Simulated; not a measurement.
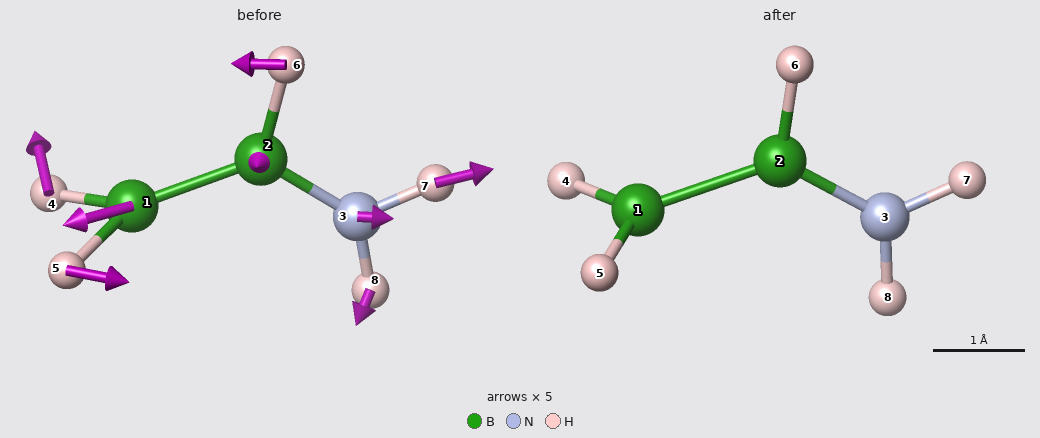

The structure of B2NH5 before (left) and after (right) a relaxation, at one scale. The purple arrows give the displacements, magnified 5 times.

Style: ball-and-stick. Shown at a tilt.

Level of theory: RKS PBE0-D4/pcseg-2.

The input:
```yaml
crystal:
  periodic: [false, false, false]
  atoms:
    - {symbol: B, position_ang: [-0.836353, 0.568324, -0.754572]}
    - {symbol: B, position_ang: [0.430482, 0.231912, 0.019981]}
    - {symbol: N, position_ang: [0.667862, -0.882222, 0.662384]}
    - {symbol: H, position_ang: [-1.177785, 0.585649, -1.853252]}
    - {symbol: H, position_ang: [-1.982306, 1.170654, -0.342469]}
    - {symbol: H, position_ang: [1.298120, 1.109822, 0.253330]}
    - {symbol: H, position_ang: [1.464374, -0.995822, 1.166874]}
    - {symbol: H, position_ang: [0.207160, -1.705823, 0.735350]}
basis:
  gaussian: {orbitals: pcseg-2}
hamiltonian: {xc: pbe0, dispersion: d4}
relax: {f_tol: 0.05, max_steps: 5, max_displacement: 0.2}
```

Launched with:
```bash
dft run in.yaml --threads 2 --pin off --events-out ev --progress --plain --max-ram 3481MiB
```

> Summarise the run.

The relaxation stopped without meeting its thresholds, so the last structure isn't shown to be converged. It used up its limit of 5 steps. H4 moves most after the best rigid fit: 0.18 Å. By element the largest moves are H 0.18 Å, B 0.17 Å, N 0.08 Å. Some distances before and after: B1–H5 1.359 → 1.203 Å, B1–B2 1.522 → 1.667 Å, B2–N3 1.308 → 1.393 Å, N3–H7 0.950 → 1.006 Å. Bond angles that change, for instance: H4–B1–H5 91.9° → 115.7°, B2–B1–H4 137.4° → 124.5°, B2–B1–H5 130.2° → 119.6°. The energy falls by 115.0 kJ/mol in 3 accepted moves (4 points after the start). Largest force component: 5.2 eV/Å at the start, 0.1 eV/Å at the end. The line search rejected the trial step at point 3 of the run, counted from 0. The run took 7.5 s on 2 threads of Arm Neoverse V2 (shared host).
